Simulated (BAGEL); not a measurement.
# doublet [P2H4]+ at 6 levels

We compute a comparison of 6 runs (UHF/3-21G, ROHF/6-31G*, UHF/6-31G*, ROHF/aug-cc-pVDZ, UHF/aug-cc-pVDZ, FCI/STO-3G) of doublet [P2H4]+. 

The results are computed with BAGEL 1.2.2.

12 further runs of the same task are left out: 12 set aside as unsound or not needed.

**1. The system as given**

[P2H4]+: 6 atoms, total charge +1, spin state doublet. SMILES of the parent species: `PP`. Geometry: relaxed at PBE0-D4/def2-TZVP. This is one conformer, not always the lowest. That shape belongs to the parent species and isn't relaxed for this state.

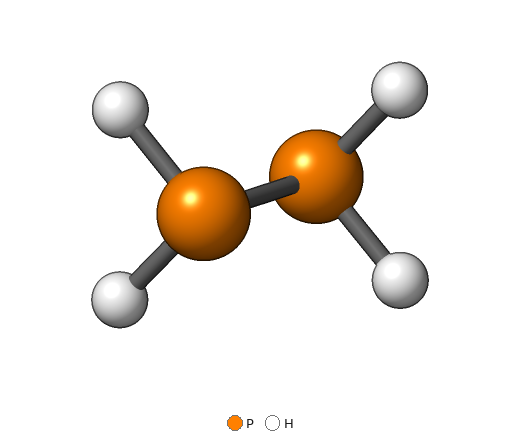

The structure, seen from a chosen angle (phosphorus orange, hydrogen white).

**2. The energy at UHF/3-21G (density fitting with qzvpp-jkfit) (run 1)**

Input file hf.json:

```json
{ "bagel" : [

{
  "title" : "molecule",
  "basis" : "3-21g",
  "df_basis" : "qzvpp-jkfit",
  "angstrom" : true,
  "geometry" : [
    { "atom" : "P", "xyz" : [       0.365100,      -1.048800,      -0.082300 ] },
    { "atom" : "P", "xyz" : [      -0.365200,       1.049100,       0.078100 ] },
    { "atom" : "H", "xyz" : [      -0.497000,      -1.521600,       0.945000 ] },
    { "atom" : "H", "xyz" : [      -0.572100,      -1.392900,      -1.094900 ] },
    { "atom" : "H", "xyz" : [       0.502800,       1.524600,      -0.942900 ] },
    { "atom" : "H", "xyz" : [       0.566400,       1.389600,       1.097000 ] }
  ]
},

{
  "title" : "uhf",
  "charge" : 1,
  "nopen" : 1
},

{
  "title" : "print",
  "file" : "orbitals.molden",
  "orbitals" : true
}

]}
```

Launch:

```sh
$ BAGEL_NUM_THREADS=1 BAGEL hf.json > hf.out
```

The log of the run:

```text
* using 1 threads per process

  ===============================================================
  ===============================================================

  *** Geometry ***

  { "atom" : "P", "xyz" : [      0.689939,     -1.981945,     -0.155524 ] },
  { "atom" : "P", "xyz" : [     -0.690128,      1.982512,      0.147588 ] },
  { "atom" : "H", "xyz" : [     -0.939194,     -2.875407,      1.785791 ] },
  { "atom" : "H", "xyz" : [     -1.081112,     -2.632200,     -2.069061 ] },
  { "atom" : "H", "xyz" : [      0.950154,      2.881076,     -1.781823 ] },
  { "atom" : "H", "xyz" : [      1.070341,      2.625963,      2.073030 ] },

  Number of auxiliary basis functions:      328

  Since a DF basis is specified, we compute 2- and 3-index integrals:
    o Being stored without compression. Storage requirement is 0.003 GB

  Number of basis functions:       34
  Number of electrons      :       34

    * METHOD: MOLECULE                             0.09

  *** Open-shell HF ***

  === Nuclear Repulsion ===
    88.6190539331

      * DIIS with orbital gradients will be used.

  === UHF iteration (3-21g) ===
      0       -679.90897797          0.02261616           0.02
      1       -679.94947980          0.00575493           0.02
      2       -679.95374485          0.00217010           0.02
      3       -679.95536991          0.00146727           0.02
      4       -679.95649663          0.00072684           0.02
      5       -679.95677233          0.00013624           0.02
      6       -679.95678370          0.00002256           0.02
      7       -679.95678481          0.00001029           0.02
      8       -679.95678544          0.00000544           0.02
      9       -679.95678574          0.00000153           0.02
     10       -679.95678577          0.00000068           0.02
     11       -679.95678578          0.00000016           0.02
     12       -679.95678578          0.00000006           0.02
     13       -679.95678578          0.00000002           0.02
     14       -679.95678578          0.00000001           0.02
    * SCF iteration converged.

    * S^2 (UHF) is 0.8047

    * Permanent dipole moment:
           (   -0.000020,     0.000041,    -0.001514) a.u.

    * METHOD: UHF                                  0.40

    * METHOD: PRINT                                0.00

  ===============================================================
```

Wall time 0.75 s (1 thread of Intel Xeon Platinum 8259CL at 2.50GHz (Skylake/Cascade Lake), shared host).

**3. The energy at ROHF/6-31G(d) (density fitting with qzvpp-jkfit, spherical functions) (run 2)**

Input file calc.json:

```json
{ "bagel": [

{
  "title": "molecule",
  "basis": "6-31gs.json",
  "df_basis": "qzvpp-jkfit",
  "angstrom": "true",
  "geometry": [
    { "atom": "P", "xyz": [       0.365100,      -1.048800,      -0.082300 ] },
    { "atom": "P", "xyz": [      -0.365200,       1.049100,       0.078100 ] },
    { "atom": "H", "xyz": [      -0.497000,      -1.521600,       0.945000 ] },
    { "atom": "H", "xyz": [      -0.572100,      -1.392900,      -1.094900 ] },
    { "atom": "H", "xyz": [       0.502800,       1.524600,      -0.942900 ] },
    { "atom": "H", "xyz": [       0.566400,       1.389600,       1.097000 ] }
  ]
},

{ "title": "rohf", "charge": 1, "nopen": 1 },

{ "title": "print", "file": "orbitals.molden", "orbitals": "true" }

]}
```

The basis set 6-31G* is read from a file made from the Basis Set Exchange's data (not shown).

Launch:

```sh
$ BAGEL_NUM_THREADS=1 BAGEL calc.json > calc.out
```

The log of the run:

```text
* using 1 threads per process

  ===============================================================
  ===============================================================

  *** Geometry ***

  { "atom" : "P", "xyz" : [      0.689939,     -1.981945,     -0.155524 ] },
  { "atom" : "P", "xyz" : [     -0.690128,      1.982512,      0.147588 ] },
  { "atom" : "H", "xyz" : [     -0.939194,     -2.875407,      1.785791 ] },
  { "atom" : "H", "xyz" : [     -1.081112,     -2.632200,     -2.069061 ] },
  { "atom" : "H", "xyz" : [      0.950154,      2.881076,     -1.781823 ] },
  { "atom" : "H", "xyz" : [      1.070341,      2.625963,      2.073030 ] },

  Number of auxiliary basis functions:      328

  Since a DF basis is specified, we compute 2- and 3-index integrals:
    o Being stored without compression. Storage requirement is 0.005 GB

  Number of basis functions:       44
  Number of electrons      :       34

    * METHOD: MOLECULE                             0.13

  *** Open-shell HF ***

  === Nuclear Repulsion ===
    88.6190539331

      * DIIS with orbital gradients will be used.

  === ROHF iteration (6-31gs.json) ===
      0       -683.37926187          0.02238138           0.03
      1       -683.42233999          0.00690283           0.03
      2       -683.42633058          0.00220488           0.03
      3       -683.42727074          0.00097876           0.03
      4       -683.42759089          0.00051525           0.03
      5       -683.42776637          0.00015936           0.03
      6       -683.42777820          0.00002217           0.03
      7       -683.42777561          0.00000496           0.03
      8       -683.42777551          0.00000087           0.03
      9       -683.42777554          0.00000033           0.03
     10       -683.42777555          0.00000025           0.03
     11       -683.42777555          0.00000026           0.03
     12       -683.42777555          0.00000026           0.03
     13       -683.42777555          0.00000026           0.03
     14       -683.42777555          0.00000022           0.03
     15       -683.42777555          0.00000016           0.04
     16       -683.42777555          0.00000010           0.03
     17       -683.42777555          0.00000005           0.03
     18       -683.42777555          0.00000001           0.03
     19       -683.42777555          0.00000000           0.03
    * SCF iteration converged.

    * S^2 (ROHF) is 0.7500

    * Permanent dipole moment:
           (   -0.000112,     0.000134,    -0.000602) a.u.

    * METHOD: ROHF                                 0.73

    * METHOD: PRINT                                0.00

  ===============================================================
```

Run time: 1.1 s. Hardware: 1 thread of Intel Xeon Platinum 8259CL at 2.50GHz (Skylake/Cascade Lake), shared host.

Runs 3 to 5 aren't shown in full; the table further down has their settings and results.

**4. A single-point energy at FCI/STO-3G (density fitting with qzvpp-jkfit) (run 6)**

Input file calc.json:

```json
{ "bagel" : [

{
  "title" : "molecule",
  "basis" : "sto-3g",
  "df_basis" : "qzvpp-jkfit",
  "angstrom" : "true",
  "geometry" : [
    { "atom" : "P", "xyz" : [       0.365100,      -1.048800,      -0.082300 ] },
    { "atom" : "P", "xyz" : [      -0.365200,       1.049100,       0.078100 ] },
    { "atom" : "H", "xyz" : [      -0.497000,      -1.521600,       0.945000 ] },
    { "atom" : "H", "xyz" : [      -0.572100,      -1.392900,      -1.094900 ] },
    { "atom" : "H", "xyz" : [       0.502800,       1.524600,      -0.942900 ] },
    { "atom" : "H", "xyz" : [       0.566400,       1.389600,       1.097000 ] }
  ]
},

{
  "title" : "hf",
  "charge" : 2
},

{
  "title" : "fci",
  "nstate" : 1,
  "charge" : 1,
  "ncore" : 10,
  "nspin" : 1
}

]}
```

Launch:

```sh
$ BAGEL_NUM_THREADS=1 BAGEL calc.json > calc.out
```

The log of the run:

```text
* using 1 threads per process

  ===============================================================
  ===============================================================

  *** Geometry ***

  { "atom" : "P", "xyz" : [      0.689939,     -1.981945,     -0.155524 ] },
  { "atom" : "P", "xyz" : [     -0.690128,      1.982512,      0.147588 ] },
  { "atom" : "H", "xyz" : [     -0.939194,     -2.875407,      1.785791 ] },
  { "atom" : "H", "xyz" : [     -1.081112,     -2.632200,     -2.069061 ] },
  { "atom" : "H", "xyz" : [      0.950154,      2.881076,     -1.781823 ] },
  { "atom" : "H", "xyz" : [      1.070341,      2.625963,      2.073030 ] },

  Number of auxiliary basis functions:      328

  Since a DF basis is specified, we compute 2- and 3-index integrals:
    o Being stored without compression. Storage requirement is 0.001 GB

  Number of basis functions:       22
  Number of electrons      :       34

    * METHOD: MOLECULE                             0.09

  *** RHF ***

  === Nuclear Repulsion ===
    88.6190539331

      * DIIS with orbital gradients will be used.

  === RHF iteration (sto-3g) ===
      0       -675.31040030          0.01536093           0.01
      1       -675.36488826          0.00225158           0.01
      2       -675.36659629          0.00105790           0.01
      3       -675.36727212          0.00046196           0.01
      4       -675.36743161          0.00018069           0.01
      5       -675.36745569          0.00003055           0.01
      6       -675.36745619          0.00000282           0.01
      7       -675.36745619          0.00000025           0.01
      8       -675.36745619          0.00000012           0.01
      9       -675.36745619          0.00000002           0.01
     10       -675.36745619          0.00000000           0.01
    * SCF iteration converged.

    * Permanent dipole moment:
           (   -0.000024,     0.000110,    -0.001429) a.u.

    * METHOD: HF                                   0.14

  ---------------------------
        FCI calculation
  ---------------------------

  Performs exactly the same way as Knowles & Handy 1984 CPL

  o alpha-beta strings
      length:          1716
  o size of the space
      determinant space:  731808
      spin-adapted space: 339768

  o single displacement lists (alpha)
      length:         33264
  o single displacement lists (beta)
      length:         38808

     guess   0:   closed 111111......         open ......1.....

  === FCI iteration ===

      0  0      -675.89577191     4.79e-04      1.86
      1  0      -676.01682771     2.33e-04      1.78
      2  0      -676.03902657     1.03e-04      1.84
      3  0      -676.04272953     3.88e-05      1.76
      4  0      -676.04327801     1.71e-05      1.79
      5  0      -676.04339156     9.52e-06      1.76
      6  0      -676.04342433     5.08e-06      1.81
      7  0      -676.04343313     2.72e-06      1.85
      8  0      -676.04343565     1.54e-06      1.83
      9  0      -676.04343638     8.02e-07      1.89
     10  0      -676.04343655     3.33e-07      1.79
     11  0      -676.04343658     1.47e-07      1.94
     12  0      -676.04343658     6.08e-08      2.17
     13  0      -676.04343658     2.44e-08      1.83
     14  0      -676.04343658     1.08e-08      1.79
     15  0      -676.04343658     4.63e-09      1.84
     16  0      -676.04343658     1.99e-09      1.77
     17  0      -676.04343658     8.56e-10      1.77
     18  0      -676.04343658     3.54e-10      1.80
     19  0      -676.04343658     1.50e-10      1.85
    ** throwing out 1 trial vectors **
     20  0 *    -676.04343658     6.46e-11      1.62

     * ci vector, state   0, <S^2> = 0.7500
       222222a.....     0.9253015380
       22222baa....    -0.1344812371
       22222aba....    -0.1051054693
       2222ba2a....     0.0767268614
       222a22a..b..    -0.0600477760
       2222aa2b....    -0.0571812884
       22a222a.b...    -0.0544368967
       2222.2a2....     0.0529060929

    * METHOD: FCI                                 39.12

  ===============================================================
```

Run time: 40 s. Hardware: 1 thread of Intel Xeon Platinum 8259CL at 2.50GHz (Skylake/Cascade Lake), shared host; peak memory 1.1 GiB.

**5. The series**

```tsv
run	level	start charge	start multiplicity	energy (Eh)	⟨S²⟩	wall time
1	UHF/3-21G (density fitting with qzvpp-jkfit)	–	–	-679.956786	0.805	0.75 s
2	ROHF/6-31G* (density fitting with qzvpp-jkfit, spherical functions)	–	–	-683.427776	0.750	1.1 s
3	UHF/6-31G* (density fitting with qzvpp-jkfit, spherical functions)	–	–	-683.439144	0.819	1 s
4	ROHF/aug-cc-pVDZ (density fitting with qzvpp-jkfit)	–	–	-683.480684	0.750	2.7 s
5	UHF/aug-cc-pVDZ (density fitting with qzvpp-jkfit)	–	–	-683.493295	0.829	2.6 s
6	FCI/STO-3G (density fitting with qzvpp-jkfit)	2	1	-676.043437	–	40 s
```

**6. Outcome**

| quantity | value |
| --- | --- |
| run 6: total energy | -676.04344 Eh |

In words: In run 6 the basis is minimal, so the values are rough. All runs together took 48 s, the longest 40 s.
